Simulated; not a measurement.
**CaTi: one candidate structure**

Where does CaTi go from the start given, wurtzite type (P6_3mc, No. 186)?

Program: an electronic-structure code. Level of theory: DFT PBE, scalar-relativistic, plane waves, PAW. These are calculated values, not measurements.

### 1 The system as given

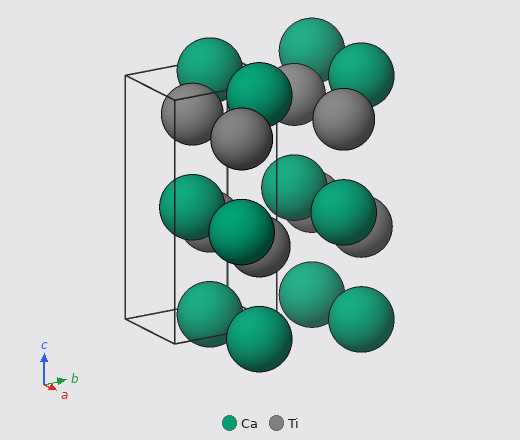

Start, viewed slightly off an axis; calcium teal, titanium grey. 2×2×1 cells are drawn. Atoms on the faces are drawn again on the opposite ones.

As a file:

```
CELL_PARAMETERS angstrom
4.07759 0.00000 0.00000
-2.03879 3.53130 0.00000
0.00000 0.00000 6.53012
ATOMIC_POSITIONS crystal
Ca 0.33333 0.66667 0.00000
Ca 0.66667 0.33333 0.50000
Ti 0.33333 0.66667 0.38210
Ti 0.66667 0.33333 0.88210
```

### 2 Probe: one point at the start

File input.yaml:

```yaml
crystal:
  lattice:
    - [4.0775897269, 0.0, 0.0]
    - [-2.0387948634, 3.5312962897, 0.0]
    - [0.0, 0.0, 6.530119331]
  atoms:
    - { symbol: Ca, position: [0.3333333333, 0.6666666667, 0.0] }
    - { symbol: Ca, position: [0.6666666667, 0.3333333333, 0.5] }
    - { symbol: Ti, position: [0.3333333333, 0.6666666667, 0.3821] }
    - { symbol: Ti, position: [0.6666666667, 0.3333333333, 0.8821] }
basis:
  ecutwfc: 420
kpoints:
  mp_grid: { grid: [6, 6, 4] }
hamiltonian:
  xc: pbe
scf:
  occupations: { method: gaussian, width: 0.1 }
  lower_state_search: "off"
output:
  forces: true
  stress: true
  eigenvalues: true
```

Started as:

```console
dft run input.yaml --threads 1 --pin off --max-ram 2560MiB --backend cpu --events-out ev --progress --plain --runs-dir out
```

Standard output, cut to the lines that bear on the results:

```text
Warning: RAYON_NUM_THREADS=1 ignored (pool sized by the plan → 1); use --threads N
[...]
Pseudopotentials: kind: paw
Pseudopotential: Ca, paw, valence charge 10, recommended cutoff 420 eV (normal), Ca.paw
Pseudopotential: Ti, paw, valence charge 12, recommended cutoff 420 eV (normal), Ti.paw
Functional definition: PBE
[...]
Crystal: 4 atoms, lattice volume = 94.028 Å³
Basis set: ecut = 420 eV, 1809 PW (Γ), exchange–correlation on 60×60×90 points (8 copies of the dense FFT grid, shifted against one another)
Bands: 27, of which v1, the nominal top of the filled ones, is band 22 counted from 1 (21 counted from 0)
Symmetry: 12 space group operations
Space group: P63mc (ITA 186), of the structure as read, at distance tolerance 4.5e-5 Å
[...]
SCF converged after 7 iterations
Free energy (F): -8622.587358 eV
[...]
E sigma→0 (E₀):  -8622.565871 eV
Entropy (-TS):   -0.042973 eV (-10.743 meV/atom)
Fermi energy:    9.415506 eV
[...]
--- Forces (eV/Å), atoms counted from 1 ---
  atom   1  Ca     0.00000000     0.00000000    -0.38806324
  atom   2  Ca    -0.00000000    -0.00000000    -0.38806324
  atom   3  Ti    -0.00000000     0.00000000     0.38809872
  atom   4  Ti     0.00000000    -0.00000000     0.38809872
[...]
--- Stress (GPa, compression-positive) ---
        7.223408       0.000000       0.000000
        0.000000       7.223408       0.000000
       -0.000000      -0.000000       3.583664
  P = ⅓ Tr σ = 6.0102 GPa (60.102 kbar)
--- Band table (eV; the first three rows and the last of 21) ---
[... band rows left out ...]
[...]
```

Wall time 12 s (1 thread of AMD EPYC (Zen 3), shared host); peak memory 0.35 GiB.

From the probe: pressure 6.0 GPa, largest force 0.39 eV/Å, gap on this mesh none (metal). Stress or forces are large, so a loose relaxation on a coarse mesh comes first.

### 3 Coarse relaxation

Edit input.yaml of step 2 so:

```diff
@@ -23 +23,6 @@
   eigenvalues: true
+relax:
+  adjacent_minimum: "off"
+  f_tol: 0.04
+  max_steps: 70
+  cell: { stress_tol: 0.4 }
```

Started as:

```console
dft run input.yaml --threads 1 --pin off --max-ram 2560MiB --backend cpu --events-out ev --progress --plain --runs-dir out
```

Standard output:

```text
Warning: RAYON_NUM_THREADS=1 ignored (pool sized by the plan → 1); use --threads N
Engine: dft, x86_64-unknown-linux-gnu
[... 4 set-up lines as earlier in the session ...]
  parameter kappa = 0.804
  parameter beta = 0.06672455060314922
  exchange = pbe_x(kappa = kappa, mu = beta*pi^2/3)
  correlation = pbe_c(beta = beta)
Crystal: 4 atoms, lattice volume = 94.028 Å³
Basis set: ecut = 420 eV, 1809 PW (Γ), exchange–correlation on 60×60×90 points (8 copies of the dense FFT grid, shifted against one another)
Bands: 27, of which v1, the nominal top of the filled ones, is band 22 counted from 1 (21 counted from 0)
[... 2 set-up lines as earlier in the session ...]
k-points: 21 of 144 (time reversal used)
Non-local potential: Ca, projectors of the file, l = 0: 3, l = 1: 2, l = 2: 2
Non-local potential: Ti, projectors of the file, l = 0: 3, l = 1: 2, l = 2: 3, l = 3: 1
PAW form: soft (Blöchl's): semilocal exchange-correlation on the pseudo side does not see the compensation charge
PAW one-centre angular grid: Ca, 110 points (default); XC on 64 Gauss nodes
PAW one-centre angular grid: Ti, 590 points (default); XC on 64 Gauss nodes
Initial density: superposition of atomic densities (neutral atoms: chi_scale 0, normalization atom), corrected by the library's trained network
Initial wavefunctions: pseudopotential atomic-orbital guess
Functional: x = pbe(κ = 0.804, μ = 0.2195149727645171), c = pbe(β = 0.06672455060314922)
SCF iter   1: F=—  HF=-8622.591122 eV  |F-HF|=—  |Δ(HF+E_count)|=         —  Δρ=9.10e-3  dr2=6.05e-2  ethr=1.77e-3  ⟨swp⟩=5.4  Hψ=2553  notcnv=0
preconditioner: auto → Kerker (q_TF=auto, 2.404 Å⁻¹)  [metal: Δε(μ)=0.015 eV  Ē_g=1.651 eV  σ=0.100 eV  W_gap=0.09  n_scr=22 (ndim 8)  ℏωp=13.3 eV  f_vac=0.000  D(μ)=8.90/eV (n_scr^D=110)]
SCF iter   2: F=—  HF=-8622.585256 eV  |F-HF|=—  |Δ(HF+E_count)|=   5.87e-3  Δρ=4.64e-3  dr2=7.67e-3  ethr=1.38e-4  ⟨swp⟩=2.0  Hψ=915  notcnv=0
SCF iter   3: F=—  HF=-8622.586848 eV  |F-HF|=—  |Δ(HF+E_count)|=   1.59e-3  Δρ=1.82e-3  dr2=1.76e-3  ethr=1.74e-5  ⟨swp⟩=2.4  Hψ=963  notcnv=0
SCF iter   4: F=—  HF=-8622.587312 eV  |F-HF|=—  |Δ(HF+E_count)|=   4.63e-4  Δρ=3.28e-4  dr2=9.09e-5  ethr=4.00e-6  ⟨swp⟩=2.0  Hψ=688  notcnv=0
SCF iter   5: F=—  HF=-8622.587356 eV  |F-HF|=—  |Δ(HF+E_count)|=   4.38e-5  Δρ=9.80e-5  dr2=8.79e-6  ethr=2.07e-7  ⟨swp⟩=2.0  Hψ=693  notcnv=0
SCF iter   6: F=—  HF=-8622.587358 eV  |F-HF|=—  |Δ(HF+E_count)|=   2.12e-6  Δρ=2.98e-5  dr2=7.75e-7  ethr=2.00e-8  ⟨swp⟩=2.0  Hψ=693  notcnv=0
SCF iter   7: F=-8622.587358 eV  HF=-8622.587358 eV  |F-HF|=4.28e-9  |Δ(HF+E_count)|=   7.66e-8  Δρ=8.47e-6  dr2=6.76e-8  ethr=2.27e-10  ⟨swp⟩=5.4  Hψ=2339  notcnv=0
SCF 1 converged in 7 iterations: F = -8622.587358 eV  dr2 = 6.76e-8
relax step   1: F+E_penalty+E_count = -8622.58735777 eV  Δ(F+E_penalty+E_count) = +0.000e0 eV  max|allowed force component| = 3.881e-1 eV/Å  Δτ_max = 0.0000 Å  P = +6.010 GPa  Ω = 94.028 Å³  (7 SCF iters, dr2 threshold 1.00e-7 eV, accepted)
Crystal: 4 atoms, lattice volume = 101.494 Å³
Basis set: ecut = 420 eV, 1959 PW (Γ), exchange–correlation on 60×60×90 points (8 copies of the dense FFT grid, shifted against one another)
Initial density: handed on by an earlier stage of this run
Initial wavefunctions: those handed on with the density
iter 1 solved again at ethr=1.51e-4 eV; its pass at ethr=3.10e-3 eV (dr2=6.65e-2 eV) is discarded
SCF iter   1: F=—  HF=-8623.076947 eV  |F-HF|=—  |Δ(HF+E_count)|=         —  Δρ=9.03e-3  dr2=6.74e-2  ethr=1.51e-4  ⟨swp⟩=1.0  Hψ=3434  notcnv=0
preconditioner: auto → Kerker (q_TF=auto, 2.374 Å⁻¹)  [metal: Δε(μ)=0.025 eV  Ē_g=1.562 eV  σ=0.100 eV  W_gap=0.14  n_scr=22 (ndim 8)  ℏωp=12.8 eV  f_vac=0.000  D(μ)=5.21/eV (n_scr^D=42)]
SCF iter   2: F=—  HF=-8623.071621 eV  |F-HF|=—  |Δ(HF+E_count)|=   5.33e-3  Δρ=4.46e-3  dr2=1.61e-2  ethr=1.51e-4  ⟨swp⟩=2.1  Hψ=771  notcnv=0
SCF iter   3: F=—  HF=-8623.070695 eV  |F-HF|=—  |Δ(HF+E_count)|=   9.26e-4  Δρ=1.68e-3  dr2=4.31e-3  ethr=3.66e-5  ⟨swp⟩=2.2  Hψ=682  notcnv=0
SCF iter   4: F=—  HF=-8623.070073 eV  |F-HF|=—  |Δ(HF+E_count)|=   6.22e-4  Δρ=4.97e-4  dr2=3.12e-4  ethr=9.79e-6  ⟨swp⟩=2.0  Hψ=697  notcnv=0
SCF iter   5: F=—  HF=-8623.070066 eV  |F-HF|=—  |Δ(HF+E_count)|=   7.00e-6  Δρ=1.80e-4  dr2=2.74e-5  ethr=7.09e-7  ⟨swp⟩=2.0  Hψ=677  notcnv=0
SCF iter   6: F=—  HF=-8623.070073 eV  |F-HF|=—  |Δ(HF+E_count)|=   7.30e-6  Δρ=3.94e-5  dr2=1.42e-6  ethr=6.22e-8  ⟨swp⟩=2.0  Hψ=674  notcnv=0
SCF iter   7: F=-8623.070074 eV  HF=-8623.070074 eV  |F-HF|=8.23e-9  |Δ(HF+E_count)|=   7.82e-7  Δρ=8.30e-6  dr2=7.31e-8  ethr=9.09e-10  ⟨swp⟩=5.7  Hψ=2535  notcnv=0
SCF 2 converged in 7 iterations: F = -8623.070074 eV  dr2 = 7.31e-8
relax step   2: F+E_penalty+E_count = -8623.07007360 eV  Δ(F+E_penalty+E_count) = -4.827e-1 eV  max|allowed force component| = 3.774e-1 eV/Å  Δτ_max = 0.0626 Å  P = +4.592 GPa  Ω = 101.494 Å³  energy of the carried Pulay correction = -4.750e-4 eV  (7 SCF iters, dr2 threshold 4.00e-7 eV, accepted)
Crystal: 4 atoms, lattice volume = 109.113 Å³
Basis set: ecut = 420 eV, 2139 PW (Γ), exchange–correlation on 60×60×90 points (8 copies of the dense FFT grid, shifted against one another)
iter 1 solved again at ethr=1.83e-4 eV; its pass at ethr=3.10e-3 eV (dr2=8.05e-2 eV) is discarded
SCF iter   1: F=—  HF=-8623.581008 eV  |F-HF|=—  |Δ(HF+E_count)|=         —  Δρ=1.00e-2  dr2=8.14e-2  ethr=1.83e-4  ⟨swp⟩=1.0  Hψ=3610  notcnv=0
preconditioner: auto → Kerker (q_TF=auto, 2.345 Å⁻¹)  [metal: Δε(μ)=0.029 eV  Ē_g=1.413 eV  σ=0.100 eV  W_gap=0.16  n_scr=22 (ndim 8)  ℏωp=12.3 eV  f_vac=0.000  D(μ)=11.75/eV (n_scr^D=170)]
SCF iter   2: F=—  HF=-8623.579906 eV  |F-HF|=—  |Δ(HF+E_count)|=   1.10e-3  Δρ=5.21e-3  dr2=1.98e-2  ethr=1.83e-4  ⟨swp⟩=2.0  Hψ=755  notcnv=0
SCF iter   3: F=—  HF=-8623.581284 eV  |F-HF|=—  |Δ(HF+E_count)|=   1.38e-3  Δρ=1.54e-3  dr2=3.44e-3  ethr=4.50e-5  ⟨swp⟩=2.1  Hψ=669  notcnv=0
SCF iter   4: F=—  HF=-8623.581123 eV  |F-HF|=—  |Δ(HF+E_count)|=   1.60e-4  Δρ=4.38e-4  dr2=2.25e-4  ethr=7.81e-6  ⟨swp⟩=2.0  Hψ=690  notcnv=0
SCF iter   5: F=—  HF=-8623.581164 eV  |F-HF|=—  |Δ(HF+E_count)|=   4.02e-5  Δρ=1.40e-4  dr2=1.63e-5  ethr=5.12e-7  ⟨swp⟩=2.0  Hψ=694  notcnv=0
SCF iter   6: F=—  HF=-8623.581166 eV  |F-HF|=—  |Δ(HF+E_count)|=   2.69e-6  Δρ=4.53e-5  dr2=1.69e-6  ethr=3.71e-8  ⟨swp⟩=2.3  Hψ=999  notcnv=0
SCF iter   7: F=-8623.581168 eV  HF=-8623.581168 eV  |F-HF|=4.57e-9  |Δ(HF+E_count)|=   1.20e-6  Δρ=1.16e-5  dr2=1.15e-7  ethr=9.09e-10  ⟨swp⟩=6.1  Hψ=2610  notcnv=0
SCF 3 converged in 7 iterations: F = -8623.581168 eV  dr2 = 1.15e-7
relax step   3: F+E_penalty+E_count = -8623.58116750 eV  Δ(F+E_penalty+E_count) = -5.111e-1 eV  max|allowed force component| = 3.245e-1 eV/Å  Δτ_max = 0.0853 Å  P = +4.557 GPa  Ω = 109.113 Å³  energy of the carried Pulay correction = -9.240e-4 eV  (7 SCF iters, dr2 threshold 4.00e-7 eV, accepted)
[... from here on, the SCF cycles and remarks between the steps are left out ...]
relax step   4: F+E_penalty+E_count = -8624.19844770 eV  Δ(F+E_penalty+E_count) = -6.173e-1 eV  max|allowed force component| = 5.065e-1 eV/Å  Δτ_max = 0.0676 Å  P = +4.377 GPa  Ω = 115.718 Å³  energy of the carried Pulay correction = -1.287e-3 eV  (7 SCF iters, dr2 threshold 4.00e-7 eV, accepted)
relax step   5: F+E_penalty+E_count = -8624.80863119 eV  Δ(F+E_penalty+E_count) = -6.102e-1 eV  max|allowed force component| = 3.513e-1 eV/Å  Δτ_max = 0.0985 Å  P = +3.173 GPa  Ω = 121.550 Å³  energy of the carried Pulay correction = -1.590e-3 eV  (7 SCF iters, dr2 threshold 4.00e-7 eV, accepted)
relax step   6: F+E_penalty+E_count = -8625.02989838 eV  Δ(F+E_penalty+E_count) = -2.213e-1 eV  max|allowed force component| = 1.394e-1 eV/Å  Δτ_max = 0.0926 Å  P = +0.236 GPa  Ω = 129.314 Å³  energy of the carried Pulay correction = -1.968e-3 eV  (8 SCF iters, dr2 threshold 4.00e-7 eV, accepted)
relax step   7: F+E_penalty+E_count = -8624.48152994 eV  Δ(F+E_penalty+E_count) = +5.484e-1 eV  max|allowed force component| = 1.129e0 eV/Å  Δτ_max = 0.1886 Å  P = -4.715 GPa  Ω = 143.388 Å³  energy of the carried Pulay correction = -2.593e-3 eV  (9 SCF iters, dr2 threshold 4.00e-7 eV, rejected (line search))
relax step   8: F+E_penalty+E_count = -8625.03635039 eV  Δ(F+E_penalty+E_count) = -6.452e-3 eV  max|allowed force component| = 2.175e-3 eV/Å  Δτ_max = 0.0212 Å  P = +0.013 GPa  Ω = 130.158 Å³  energy of the carried Pulay correction = -2.008e-3 eV  (10 SCF iters, accepted)
relax step   9: F+E_penalty+E_count = -8625.33257541 eV  Δ(F+E_penalty+E_count) = -2.962e-1 eV  max|allowed force component| = 2.192e-3 eV/Å  Δτ_max = 0.0000 Å  P = +3.036 GPa  Ω = 130.158 Å³  stress off target by 4.27e0 GPa  SCF on the basis re-selected at this cell (its energy is not comparable with the rows above)  (9 SCF iters)
relax step  10: F+E_penalty+E_count = -8625.45132224 eV  Δ(F+E_penalty+E_count) = -1.187e-1 eV  max|allowed force component| = 1.939e-3 eV/Å  Δτ_max = 0.0001 Å  P = +2.050 GPa  Ω = 135.999 Å³  energy of the carried Pulay correction = -3.136e-4 eV  (8 SCF iters, dr2 threshold 4.00e-7 eV, accepted)
relax step  11: F+E_penalty+E_count = -8625.54827861 eV  Δ(F+E_penalty+E_count) = -9.696e-2 eV  max|allowed force component| = 1.407e-3 eV/Å  Δτ_max = 0.0001 Å  P = +0.751 GPa  Ω = 145.093 Å³  energy of the carried Pulay correction = -1.080e-3 eV  (7 SCF iters, dr2 threshold 4.00e-7 eV, accepted)
relax step  12: F+E_penalty+E_count = -8625.56643132 eV  Δ(F+E_penalty+E_count) = -1.815e-2 eV  max|allowed force component| = 2.703e-4 eV/Å  Δτ_max = 0.0002 Å  P = +0.073 GPa  Ω = 150.867 Å³  energy of the carried Pulay correction = -1.533e-3 eV  (7 SCF iters, dr2 threshold 4.00e-7 eV, accepted)
Basis set: ecut = 420 eV, 2905 PW (Γ), exchange–correlation on 80×80×80 points (8 copies of the dense FFT grid, shifted against one another)
iter 1 solved again at ethr=1.96e-6 eV; its pass at ethr=3.10e-3 eV (dr2=8.64e-4 eV) is discarded
SCF iter   1: F=—  HF=-8625.566978 eV  |F-HF|=—  |Δ(HF+E_count)|=         —  Δρ=2.77e-4  dr2=6.76e-6  ethr=1.96e-6  ⟨swp⟩=3.1  Hψ=3901  notcnv=0
preconditioner: auto → LDOS  [metal: Δε(μ)=0.009 eV  Ē_g=1.202 eV  σ=0.100 eV  W_gap=0.05  n_scr=22 (ndim 8)  ℏωp=10.5 eV  f_vac=0.022  D(μ)=12.37/eV (n_scr^D=144)  β→1.0]
SCF iter   2: F=—  HF=-8625.568464 eV  |F-HF|=—  |Δ(HF+E_count)|=   1.49e-3  Δρ=1.19e-4  dr2=3.18e-5  ethr=1.54e-8  ⟨swp⟩=2.5  Hψ=1093  notcnv=0
SCF iter   3: F=—  HF=-8625.568460 eV  |F-HF|=—  |Δ(HF+E_count)|=   3.46e-6  Δρ=3.57e-5  dr2=3.89e-6  ethr=1.54e-8  ⟨swp⟩=2.1  Hψ=882  notcnv=0
SCF iter   4: F=—  HF=-8625.568462 eV  |F-HF|=—  |Δ(HF+E_count)|=   2.17e-6  Δρ=3.59e-5  dr2=2.40e-6  ethr=8.85e-9  ⟨swp⟩=1.4  Hψ=578  notcnv=0
SCF iter   5: F=—  HF=-8625.568462 eV  |F-HF|=—  |Δ(HF+E_count)|=   3.15e-7  Δρ=1.44e-5  dr2=3.92e-7  ethr=5.46e-9  ⟨swp⟩=2.0  Hψ=654  notcnv=0
SCF iter   6: F=—  HF=-8625.568462 eV  |F-HF|=—  |Δ(HF+E_count)|=   4.40e-8  Δρ=2.61e-6  dr2=1.35e-8  ethr=8.92e-10  ⟨swp⟩=2.0  Hψ=660  notcnv=0
SCF iter   7: F=-8625.568462 eV  HF=-8625.568462 eV  |F-HF|=7.28e-12  |Δ(HF+E_count)|=   2.06e-8  Δρ=5.56e-7  dr2=8.48e-10  ethr=5.82e-12  ⟨swp⟩=3.0  Hψ=2034  notcnv=0
SCF 13 converged in 7 iterations: F = -8625.568462 eV  dr2 = 8.48e-10
relax step  13: F+E_penalty+E_count = -8625.56846190 eV  Δ(F+E_penalty+E_count) = -2.031e-3 eV  max|allowed force component| = 2.712e-4 eV/Å  Δτ_max = 0.0000 Å  P = +0.104 GPa  Ω = 150.867 Å³  stress off target by 1.59e-1 GPa  SCF on the basis re-selected at this cell (its energy is not comparable with the rows above)  (7 SCF iters)
basis re-selected at this cell: Δ(F+E_penalty+E_count) = -2.031e-3 eV, ΔP = +0.031 GPa vs the last step (what re-selecting the basis moved, of the pressure what is left beyond the Pulay correction that the steps carried, after the strain that the cell walked since its last selection, with what the two solves' SCF thresholds leave and, on support functions, any second-order correction that the steps lacked; it is no measure of the basis error at this ecutwfc). The dense FFT grid was sized anew with the basis: this SCF ran on 40×40×40 points, the steps before it on 36×36×40, so part of this shift can come from that change (see relax.cell in the input reference). This SCF's stress stands 1.59e-1 GPa from its target on what of the cell is left free (relax.cell.stress_tol is 4.00e-1 GPa) and its largest allowed force component is 2.71e-4 eV/Å (relax.f_tol is 4.00e-2 eV/Å): within both
SCF converged after 7 iterations
Free energy (F): -8625.568462 eV
Harris-Foulkes:  -8625.568462 eV  (|F-HF|=7.28e-12)
Internal energy: -8625.506641 eV  (E = F + TS)
E sigma→0 (E₀):  -8625.537552 eV
Entropy (-TS):   -0.061821 eV (-15.455 meV/atom)
Fermi energy:    4.759525 eV
--- Per-component energies (eV) ---
  E_band       = -861.637179
  E_kinetic    = 1093.713954
  E_local      = -4569.029388  (includes V_loc(G=0)·N_el)
  E_nonlocal   = 152.539199
  E_hartree    = 1755.725449
  E_xc         = -461.391122
  E_vxc        = -575.444583  (∫ρ·V_xc dr)
  E_paw        = -3814.564819  (= ΣΔE_a)
  E_vpaw       = -474.866937  (= ΣTr[D̂ρ^β])
  E_aug_tail   = 0.000237  (compensation charges beyond the density's cutoff)
  E_ewald      = -2782.500150
  E_smearing   = -0.061821  (= −TS)
  E_closure    = -0.000000  (closes the sum)
  Σ components = -8625.568462   (vs F -8625.568462, Δ=0.00e0)
--- Forces (eV/Å), atoms counted from 1 ---
  atom   1  Ca    -0.00000000     0.00000000    -0.00027373
  atom   2  Ca     0.00000000    -0.00000000    -0.00027373
  atom   3  Ti    -0.00000000     0.00000000     0.00026875
  atom   4  Ti     0.00000000    -0.00000000     0.00026875
  max |Σ_I F_I| component: 9.96e-6 eV/Å
--- Stress (GPa, compression-positive) ---
        0.159470       0.000000      -0.000000
        0.000000       0.159470      -0.000000
       -0.000000      -0.000000      -0.007852
  P = ⅓ Tr σ = 0.1037 GPa (1.037 kbar)
--- Band table (eV; the first three rows and the last of 21) ---
  k-point 0: bands = ["-52.6040", "-52.6035", "-36.1606", "-36.1570", "-28.9390", "-28.9390", "-28.9357", "-28.9357", "-28.7891", "-28.7821", "-17.2231", "-17.2231", "-17.2125", "-17.2063", "-17.2063", "-17.1768", "1.0160", "4.3409", "4.3409", "4.3695", "4.6163", "4.7652", "4.9302", "4.9302", "4.9441", "4.9441", "5.4461"]
  k-point 1: bands = ["-52.6039", "-52.6035", "-36.1604", "-36.1579", "-28.9385", "-28.9385", "-28.9362", "-28.9362", "-28.7862", "-28.7813", "-17.2208", "-17.2208", "-17.2144", "-17.2089", "-17.2089", "-17.1891", "1.3376", "3.4592", "4.4537", "4.4537", "4.8072", "4.8497", "4.8497", "4.9678", "5.0498", "5.0498", "5.5696"]
  k-point 2: bands = ["-52.6037", "-52.6037", "-36.1596", "-36.1596", "-28.9374", "-28.9374", "-28.9374", "-28.9374", "-28.7819", "-28.7819", "-17.2150", "-17.2150", "-17.2150", "-17.2150", "-17.2088", "-17.2088", "2.2220", "2.2220", "4.6699", "4.6699", "4.6699", "4.6699", "5.1503", "5.1503", "5.4076", "5.4076", "5.4076"]
  k-point 20: bands = ["-52.6037", "-52.6037", "-36.1599", "-36.1599", "-28.9377", "-28.9377", "-28.9363", "-28.9363", "-28.7818", "-28.7818", "-17.2315", "-17.2315", "-17.2150", "-17.2150", "-17.1956", "-17.1956", "3.6111", "3.6111", "4.0448", "4.0448", "4.2150", "4.2150", "4.7541", "4.7541", "5.2804", "5.2804", "5.4947"]
--- Relaxed structure (11 steps of the walk, 10 accepted, 2 SCFs on fresh bases) ---
  F+E_penalty+E_count = -8625.56846190 eV   max|allowed force component| = 2.712e-4 eV/Å   (the final SCF, on the basis selected at the relaxed cell)
  cell:  # Å, volume = 150.8669 Å³
    - [5.416189267962314, -3.83441532136395e-11, 1.8521308614220372e-33]
    - [-2.7080946339479497, 4.690557497779178, -2.0504296891794305e-33]
    - [3.12740442482663e-33, 3.279400028607612e-33, 5.938485099884838]
  atoms:
    - { symbol: Ca, position: [0.3333333333333333, 0.6666666666666666, -0.05894460489702386] }
    - { symbol: Ca, position: [0.6666666666666666, 0.3333333333333333, 0.44105539510297614] }
    - { symbol: Ti, position: [0.3333333333333333, 0.6666666666666666, 0.44104460489702374] }
    - { symbol: Ti, position: [0.6666666666666666, 0.3333333333333333, 0.9410446048970236] }
```

Run time: 3.3 min. Hardware: 1 thread of AMD EPYC (Zen 3), shared host; peak memory 0.42 GiB.

Step by step:

```
step  E - E(step 1) (eV/cell)  largest force component (eV/Å)  pressure (GPa)  volume (Å³)
   1                   0.0000                          0.3881            6.01        94.03
   2                  -0.4827                          0.3774            4.59       101.49
   3                  -0.9938                          0.3245            4.56       109.11
   4                  -1.6111                          0.5065            4.38       115.72
   5                  -2.2213                          0.3513            3.17       121.55
   6                  -2.4425                          0.1394            0.24       129.31
   7                  -1.8942                          1.1295           -4.72       143.39
   8                  -2.4490                          0.0022            0.01       130.16
   9                  -2.7452                          0.0022            3.04       130.16
  10                  -2.8640                          0.0019            2.05       136.00
  11                  -2.9609                          0.0014            0.75       145.09
  12                  -2.9791                          0.0003            0.07       150.87
  13                  -2.9811                          0.0003            0.10       150.87
```

Step 1 is the start. Steps 9, 13 each repeat the geometry before them on a plane-wave basis chosen anew, so the energy can jump there without any move. Step 7 was tried and not accepted.

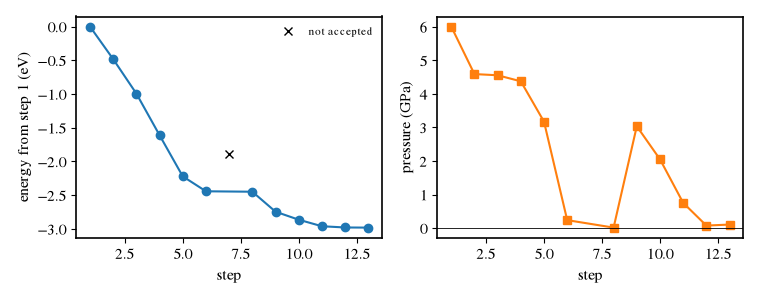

Energy and pressure along the relaxation.

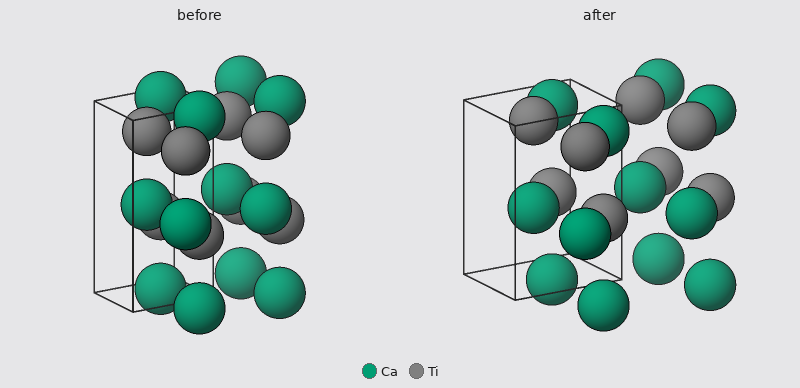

The structure before (left) and after (right) the relaxation, drawn at the same scale.

|  | before | after | change |
| --- | --- | --- | --- |
| a (Å) | 4.078 | 5.416 | +32.8 % |
| b (Å) | 4.078 | 5.416 | +32.8 % |
| c (Å) | 6.530 | 5.938 | -9.1 % |
| volume (Å³/atom) | 23.51 | 37.72 | +60.4 % |
| shortest distance (Å) | 2.477 | 2.969 | +19.9 % |
| space group (0.01 Å) | P6_3mc | P6_3/mmc | changed |

[end of part 1 of 2]
